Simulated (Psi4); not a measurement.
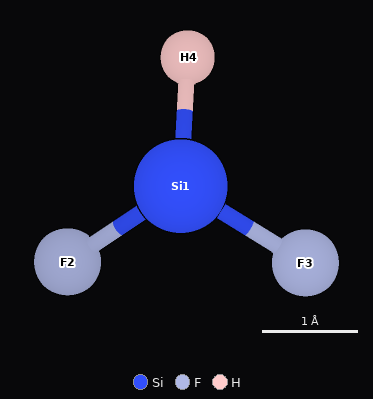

Fig. 1: The input geometry (ball-and-stick view, seen on its broad side; atoms are numbered from 1 in the order of the input).

SiHF2: single-point calculation

The run: single-point calculation of SiHF2, multiplicity 2. Method and program: TPSSh/def2-SVP, UKS, dispersion D3(BJ) (Psi4 1.11).

### Input file (job.in)
```
memory 1600 MB

molecule geom {
  0 2
  Si     0.121400    -0.236200     0.285200
  F      0.731800    -1.405100    -0.592400
  F     -1.315500    -0.739700     0.722100
  H      0.954100    -0.003800     1.464900
  units angstrom
  symmetry c1
}

set globals {
  basis     def2-SVP
  reference uks
}

e = energy("tpssh-d3bj")
```

Machine: 1 thread of AMD EPYC (Zen 3), 32 GiB of memory available, shared host.

Command:
```bash
psi4 -n 1 job.in job.out
```

### Log
```
Psi4 1.11 release

   => Loading Basis Set <=

    Name: DEF2-SVP
    Role: ORBITAL
    Keyword: BASIS

   => TPSSH-D3(BJ): Empirical Dispersion <=

        s6 =       1.000000
        s8 =       2.238200
        a1 =       0.452900
        a2 =       4.655000

         ---------------------------------------------------------
                                   SCF
                              UKS Reference
                        1 Threads,   1525 MiB Core
         ---------------------------------------------------------

  ==> Geometry <==

    Molecular point group: c1
    Full point group: C1

    Geometry (in Angstrom), charge = 0, multiplicity = 2:

       Center              X                  Y                   Z               Mass
    ------------   -----------------  -----------------  -----------------  -----------------
         SI           0.221896366363     0.470856634337     0.107248402536    27.976926534650
         F            0.832296366363    -0.698043365663    -0.770351597464    18.998403162730
         F           -1.215003633637    -0.032643365663     0.544148402536    18.998403162730
         H            1.054596366363     0.703256634337     1.286948402536     1.007825032230

  Running in c1 symmetry.

  Rotational constants: A =      0.92933  B =      0.27325  C =      0.21803 [cm^-1]
  Rotational constants: A =  27860.69883  B =   8191.88815  C =   6536.47850 [MHz]
  Nuclear repulsion =  110.057410121264724

  Charge       = 0
  Multiplicity = 2
  Electrons    = 33
  Nalpha       = 17
  Nbeta        = 16

  ==> Algorithm <==

  SCF Algorithm Type is DF.
  DIIS enabled.
  MOM disabled.
  Fractional occupation disabled.
  Guess Type is SAD.
  Energy threshold   = 1.00e-06
  Density threshold  = 1.00e-06
  Integral threshold = 1.00e-12

  ==> Primary Basis <==

  Basis Set: DEF2-SVP
    Blend: DEF2-SVP
    Number of shells: 23
    Number of basis functions: 51
    Number of Cartesian functions: 54
    Spherical Harmonics?: true
    Max angular momentum: 2

  ==> DFT Potential <==

   => LibXC <=

    Version 7.1.2

   => Composite Functional: TPSSH-D3BJ2B <=

    TPSSh-d3bj2b Hyb-GGA Exchange-Correlation Functional

    Deriv               =              1
    GGA                 =           TRUE
    Meta                =           TRUE

    Exchange Hybrid     =           TRUE
    MP2 Hybrid          =          FALSE

   => Exchange Functionals <=

    0.9000   Tao, Perdew, Staroverov & Scuseria

   => Exact (HF) Exchange <=

    0.1000               HF

   => Correlation Functionals <=

    1.0000   Tao, Perdew, Staroverov & Scuseria

   => LibXC Density Thresholds  <==

    XC_HYB_MGGA_XC_TPSSH:  1.00E-15

   => Molecular Quadrature <=

    Radial Scheme          =       TREUTLER
    Pruning Scheme         =           NONE
    Nuclear Scheme         =       TREUTLER

    Blocking Scheme        =         OCTREE
    BS radius alpha        =              1
    Pruning alpha          =              1
    Radial Points          =             75
    Spherical Points       =            302
    Total Points           =          87294
    Total Blocks           =            708
    Max Points             =            255
    Max Functions          =             51
    Weights Tolerance      =       1.00E-15

   => Loading Basis Set <=

    Name: (DEF2-SVP AUX)
    Role: JKFIT
    Keyword: DF_BASIS_SCF

  ==> Integral Setup <==

  DFHelper Memory: AOs need 0.007 GiB; user supplied 0.845 GiB.
  SCF_SUBTYPE=INCORE selected. In-core MEM_DF algorithm will be used.
  Using in-core AOs.

  ==> MemDFJK: Density-Fitted J/K Matrices <==

    J tasked:                   Yes
    K tasked:                   Yes
    wK tasked:                   No
    Memory [MiB]:               865
    Algorithm:                 Core
    Schwarz Cutoff:           1E-12
    Mask sparsity (%):       0.2307
    Fitting Condition:        1E-10

   => Auxiliary Basis Set <=

  Basis Set: (DEF2-SVP AUX)
    Blend: DEF2-UNIVERSAL-JKFIT
    Number of shells: 94
    Number of basis functions: 300
    Number of Cartesian functions: 361
    Spherical Harmonics?: true
    Max angular momentum: 4

  Cached 100.0% of DFT collocation blocks in 0.273 [GiB].

  Minimum eigenvalue in the overlap matrix is 3.5977162381E-02.
  Reciprocal condition number of the overlap matrix is 1.0344118418E-02.
    Using symmetric orthogonalization.

  ==> Pre-Iterations <==

  SCF Guess: Superposition of Atomic Densities via on-the-fly atomic UHF (no occupation information).

   -------------------------
    Irrep   Nso     Nmo
   -------------------------
     A         51      51
   -------------------------
    Total      51      51
   -------------------------

  ==> Iterations <==

                           Total Energy        Delta E     RMS |[F,P]|

   @DF-UKS iter SAD:  -489.20519334113987   -4.89205e+02   0.00000e+00
   @DF-UKS iter   1:  -489.51371084923375   -3.08518e-01   9.48267e-03 ADIIS/DIIS
   @DF-UKS iter   2:  -489.37901543347863    1.34695e-01   1.57267e-02 ADIIS/DIIS
   @DF-UKS iter   3:  -489.58905530153163   -2.10040e-01   6.60494e-04 ADIIS/DIIS
   @DF-UKS iter   4:  -489.58971184749601   -6.56546e-04   1.01956e-04 ADIIS/DIIS
   @DF-UKS iter   5:  -489.58972631017264   -1.44627e-05   1.86478e-05 DIIS
   @DF-UKS iter   6:  -489.58972701278316   -7.02611e-07   5.65378e-06 DIIS
   @DF-UKS iter   7:  -489.58972709852981   -8.57466e-08   1.61034e-06 DIIS
   @DF-UKS iter   8:  -489.58972710812196   -9.59216e-09   4.62882e-07 DIIS
  Energy and wave function converged.

  ==> Post-Iterations <==

   Electrons on quadrature grid:
      Nalpha   =   16.9999395684 ; deviation = -6.043e-05
      Nbeta    =   15.9999426880 ; deviation = -5.731e-05
      Ntotal   =   32.9998822564 ; deviation = -1.177e-04

   @Spin Contamination Metric:   1.808817976E-03
   @S^2 Expected:                7.500000000E-01
   @S^2 Observed:                7.518088180E-01
   @S   Expected:                5.000000000E-01
   @S   Observed:                5.000000000E-01

    Orbital Energies [Eh]
    ---------------------

    Alpha Occupied:

       1A    -66.057357     2A    -24.612920     3A    -24.612846
       4A     -5.294170     5A     -3.647147     6A     -3.646834
       7A     -3.643278     8A     -1.168294     9A     -1.147918
      10A     -0.552967    11A     -0.475646    12A     -0.463131
      13A     -0.447917    14A     -0.414699    15A     -0.399234
      16A     -0.391931    17A     -0.223990

    Alpha Virtual:

      18A      0.011983    19A      0.041854    20A      0.093735
      21A      0.173949    22A      0.323824    23A      0.398182
      24A      0.411585    25A      0.444418    26A      0.457517
      27A      0.483641    28A      0.552575    29A      0.804671
      30A      0.862755    31A      1.175928    32A      1.177125
      33A      1.181328    34A      1.264033    35A      1.272843
      36A      1.280421    37A      1.465649    38A      1.553253
      39A      1.670815    40A      1.729525    41A      2.112023
      42A      3.018493    43A      3.031645    44A      3.037748
      45A      3.040754    46A      3.051538    47A      3.136728
      48A      3.149562    49A      3.258925    50A      3.484458
      51A      3.583152

    Beta Occupied:

       1A    -66.054344     2A    -24.610469     3A    -24.610396
       4A     -5.290326     5A     -3.644624     6A     -3.641406
       7A     -3.637928     8A     -1.163562     9A     -1.143186
      10A     -0.541361    11A     -0.470352    12A     -0.456190
      13A     -0.435279    14A     -0.406559    15A     -0.397293
      16A     -0.378340

    Beta Virtual:

      17A     -0.114549    18A      0.034772    19A      0.059282
      20A      0.116055    21A      0.190370    22A      0.352348
      23A      0.407568    24A      0.426914    25A      0.473166
      26A      0.481316    27A      0.517787    28A      0.598940
      29A      0.816694    30A      0.907753    31A      1.179350
      32A      1.180393    33A      1.190858    34A      1.272217
      35A      1.275567    36A      1.287414    37A      1.484121
      38A      1.590653    39A      1.698171    40A      1.740656
      41A      2.146165    42A      3.021585    43A      3.035424
      44A      3.042884    45A      3.045432    46A      3.055348
      47A      3.142843    48A      3.157011    49A      3.263709
      50A      3.490640    51A      3.589338

    Final Occupation by Irrep:
              A
    DOCC [    16 ]
    SOCC [     1 ]
    NA   [    17 ]
    NB   [    16 ]

  @DF-UKS Final Energy:  -489.58972710812196

   => Energetics <=

    Nuclear Repulsion Energy =            110.0574101212647236
    One-Electron Energy =                -899.1369340421251763
    Two-Electron Energy =                 337.7177936518538104
    DFT Exchange-Correlation Energy =     -38.2261747598409087
    Empirical Dispersion Energy =          -0.0018220792744575
    VV10 Nonlocal Energy =                  0.0000000000000000
    Total Energy =                       -489.5897271081219628

  UHF NO Occupations:
  HONO-2 :   15  A 1.9999056
  HONO-1 :   16  A 1.9992943
  HONO-0 :   17  A 1.0000000
  LUNO+0 :   18  A 0.0007057
  LUNO+1 :   19  A 0.0000944
  LUNO+2 :   20  A 0.0000567
  LUNO+3 :   21  A 0.0000268

Computation Completed

Properties will be evaluated at   0.000000,   0.000000,   0.000000 [a0]

Properties computed using the SCF density matrix

 Multipole Moments:

 ------------------------------------------------------------------------------------
     Multipole            Electronic (a.u.)      Nuclear  (a.u.)        Total (a.u.)
 ------------------------------------------------------------------------------------

 L = 1.  Multiply by 2.5417464519 to convert [e a0] to [Debye]
 Dipole X            :         -1.1099166            1.3545181            0.2446015
 Dipole Y            :         -0.9201075            1.3588433            0.4387358
 Dipole Z            :         -1.2634200            1.4222027            0.1587828
 Magnitude           :                                                    0.5268121

 ------------------------------------------------------------------------------------

	total time  =          9 seconds =       0.15 minutes

    Psi4 run time: 0:00:08.92
```

### Summary

```json
{"quantity": "outcome", "value": "converged"}
{"quantity": "total energy", "value": "−489.589727 hartree"}
{"quantity": "dispersion energy", "value": "−0.001822 hartree"}
{"quantity": "basis functions", "value": "51"}
{"quantity": "⟨S²⟩", "value": "0.752"}
{"quantity": "dipole moment", "value": "1.34 D"}
{"quantity": "wall time", "value": "10 s"}
{"quantity": "peak memory", "value": "0.49 GiB"}
```
